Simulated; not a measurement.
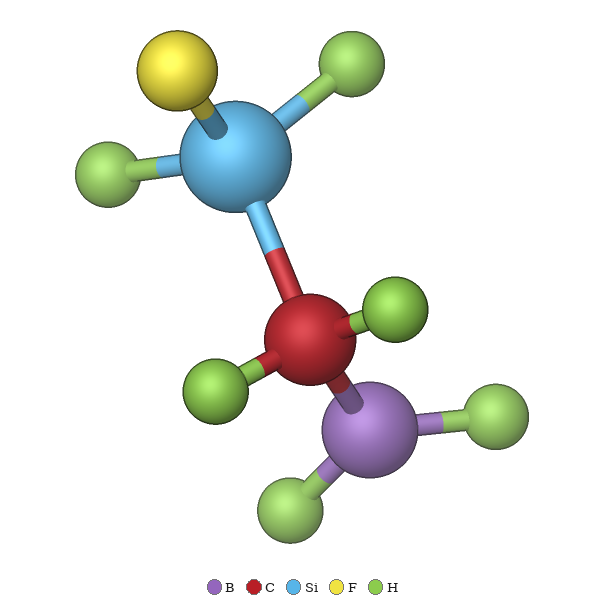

The structure as it stands in the input.

Input:

```yaml
crystal:
  periodic: [false, false, false]
  atoms:
    - {symbol: B, position_ang: [-1.485814, 0.520723, -0.041612]}
    - {symbol: C, position_ang: [-0.408376, -0.522494, -0.378704]}
    - {symbol: Si, position_ang: [1.266505, -0.009985, 0.278358]}
    - {symbol: F, position_ang: [2.319420, -1.146496, -0.128849]}
    - {symbol: H, position_ang: [-1.699281, 1.439073, -0.779707]}
    - {symbol: H, position_ang: [-2.092608, 0.461782, 0.988920]}
    - {symbol: H, position_ang: [-0.235892, -0.642527, -1.454189]}
    - {symbol: H, position_ang: [-0.579945, -1.497772, 0.090576]}
    - {symbol: H, position_ang: [1.269375, 0.086593, 1.757192]}
    - {symbol: H, position_ang: [1.729716, 1.259901, -0.329185]}
basis:
  gaussian: {orbitals: "6-31G*"}
magnetization: {spin_polarized: true, initial_magnetization: 0}
hamiltonian: {xc: {name: BLYP}, dispersion: d4}
md: {timestep: 0.5 fs, n_steps: 20, ensemble: nvt_langevin, temperature: 1000, initial_velocities: maxwell_boltzmann, friction: 0.01, seed: 809}
```

Command:

```sh
dft run in.yaml --threads 2 --pin off --events-out ev --progress --plain --max-ram 4352MiB
```

Output (its end):

```
mean field -12403.66392049 eV, -455.8262415725 hartree, gradient 1.0e-5 eV, S^2 0.000000; 1 other end points of the search recorded, 0 dependent functions left out
the calculation of the forces begins
reference -12403.66423931 eV, -455.8262532891 hartree; 20, 20 occupied and 56, 56 virtual orbitals, 910 factors
md step    20: t =    10.00 fs  T =   422.0 K  F+E_penalty+E_count = -12404.04849001 eV  E_kin = 0.545500 eV  (29 SCF iters, 3 dispersion substeps)
Total energy: -12404.04880884 eV, -455.8403859584 hartree
Atom 0 at    -1.504570     0.570907     0.079578 Å, force     1.318461    -0.675336    -0.952111 eV/Å
Atom 1 at    -0.515263    -0.539361    -0.407764 Å, force     1.114830     1.545076    -0.531101 eV/Å
Atom 2 at     1.279392    -0.022858     0.246758 Å, force    -1.695971    -1.340841     1.701910 eV/Å
Atom 3 at     2.400725    -1.236957    -0.125558 Å, force    -1.058519     1.630853     0.491330 eV/Å
Atom 4 at    -1.370753     1.569356    -0.552925 Å, force    -0.511908     0.620253     0.210913 eV/Å
Atom 5 at    -2.186416     0.351408     0.998942 Å, force    -0.696168     0.226257     0.613301 eV/Å
Atom 6 at    -0.379511    -0.481147    -1.501655 Å, force    -0.173766    -0.193703    -0.186888 eV/Å
Atom 7 at    -0.735547    -1.530750    -0.092163 Å, force    -0.090918    -1.298245     0.410189 eV/Å
Atom 8 at     0.834556     0.137868     1.816220 Å, force     1.221584    -0.455234    -1.266461 eV/Å
Atom 9 at     1.591788     1.374248    -0.133942 Å, force     0.572375    -0.059080    -0.491082 eV/Å
Dipole moment:    -0.035475     0.058686    -0.118698 e Å
```

Self-consistency was reached.

Cost: the run behind this (10 atoms in its input) took 35 s (wall time) on 2 threads of Arm Neoverse V2. The host was shared, so the time is rough. The program was a development build.
